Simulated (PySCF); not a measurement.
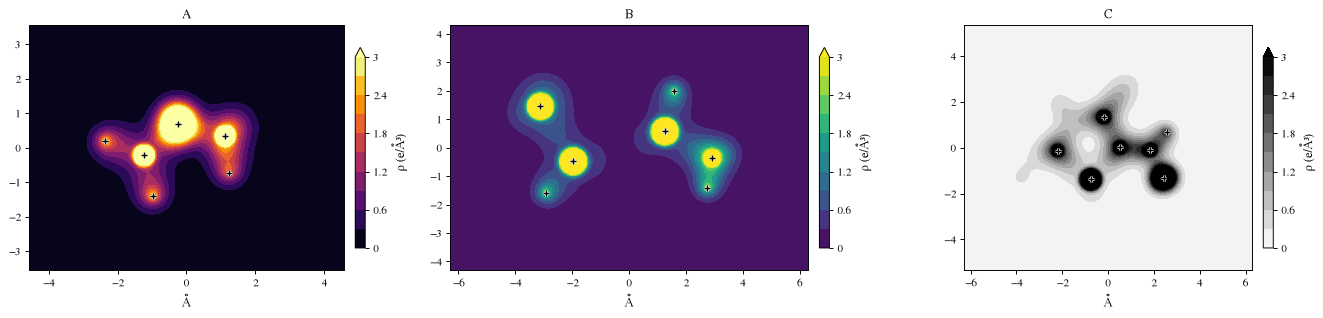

The electron density of 3 systems, each on a plane through atoms (crosses mark nuclei in the plane).

The calculation used PBE0/pcSseg-1, SCF density, gas phase, non-relativistic (PySCF 2.14.0).

System 1: CH$_{9}$Cl$_{2}$PSi$_{4}$, the plane of atoms C1, Si2 and H12. Geometry: GFN2-xTB.

```yaml
atoms:
  - { symbol: C, position_ang: [-2.7921, -0.9357, -0.7261] }
  - { symbol: Si, position_ang: [-1.4631, 0.2716, -0.0852] }
  - { symbol: Si, position_ang: [0.0235, -0.6307, 1.5631] }
  - { symbol: Cl, position_ang: [-0.1373, -2.6732, 1.6658] }
  - { symbol: Si, position_ang: [1.8979, 0.0209, 0.2392] }
  - { symbol: P, position_ang: [2.4670, 2.0267, 1.0924] }
  - { symbol: Si, position_ang: [0.4129, 0.5845, -1.5413] }
  - { symbol: Cl, position_ang: [0.4481, -0.8404, -3.0168] }
  - { symbol: H, position_ang: [-3.5288, -1.1691, 0.0379] }
  - { symbol: H, position_ang: [-3.3240, -0.5348, -1.5848] }
  - { symbol: H, position_ang: [-2.3333, -1.8711, -1.0335] }
  - { symbol: H, position_ang: [-2.1766, 1.5005, 0.3052] }
  - { symbol: H, position_ang: [-0.0608, -0.2420, 2.9763] }
  - { symbol: H, position_ang: [3.1342, -0.7759, 0.0845] }
  - { symbol: H, position_ang: [3.5308, 2.2328, 0.2435] }
  - { symbol: H, position_ang: [3.2896, 1.5226, 2.0743] }
  - { symbol: H, position_ang: [0.6051, 1.8240, -2.3044] }
```

System 2: C$_{7}$H$_{10}$FNSi, the plane of atoms C7, C8 and F9. Geometry: GFN2-xTB.

```xyz
20

C     2.5451    0.1919   -0.7787
C     1.3534   -0.0111    0.1470
C     0.3873   -1.0642   -0.4072
C    -0.9285   -0.9933    0.3886
C    -1.9628   -1.7666   -0.2507
N    -2.7760   -2.3725   -0.7793
C    -1.3034    0.4654    0.5250
C    -2.5510    0.8771    0.6531
F    -2.8348    2.1870    0.7802
Si    0.2549    1.5325    0.4310
H     3.2413    0.9088   -0.3499
H     2.2213    0.5690   -1.7463
H     3.0758   -0.7458   -0.9399
H     1.7332   -0.3724    1.1091
H     0.1751   -0.8443   -1.4568
H     0.8120   -2.0693   -0.3553
H    -0.7645   -1.4091    1.3923
H    -3.4474    0.2699    0.6747
H     0.2258    2.4283   -0.7240
H     0.5382    2.2293    1.6843
```

System 3: C$_{2}$H$_{7}$BO, the plane of atoms B1, O4 and C5. Geometry: PBE0-D3(BJ)/def2-SVP.

```xyz
11

B     0.8888    1.4825   -0.9370
H     1.9957    1.1502   -0.5595
H     0.7116    2.2792   -1.8287
O    -0.2031    0.9657   -0.3609
C    -0.1536    0.0094    0.6807
C    -0.7094   -1.3146    0.2106
H     0.8859   -0.0995    1.0373
H    -0.7562    0.4046    1.5147
H    -0.7655   -2.0265    1.0478
H    -1.7215   -1.1829   -0.2001
H    -0.0746   -1.7535   -0.5741
```

### Which map belongs to which system?

Panel A is system 3, C$_{2}$H$_{7}$BO: the plane holds B, H, O and C. B–O (1.34 Å): ρ at the midpoint is about 2.2 e/Å³. Panel B is system 1, CH$_{9}$Cl$_{2}$PSi$_{4}$: the plane holds C, Si, P and H. C–Si (1.91 Å): ρ at the midpoint is about 0.89 e/Å³. Panel C is system 2, C$_{7}$H$_{10}$FNSi: the plane holds C, F, Si and H. C–C (1.32 Å): the density is about 2.4 e/Å³ at the midpoint.

Timing: 3 timed runs behind this (PBE0/pcSseg-1 NMR shielding; inputs of 11 to 20 atoms) took 7.9 to 68 s of wall time each, on one thread of Arm Neoverse V2. The hosts were shared with other jobs.
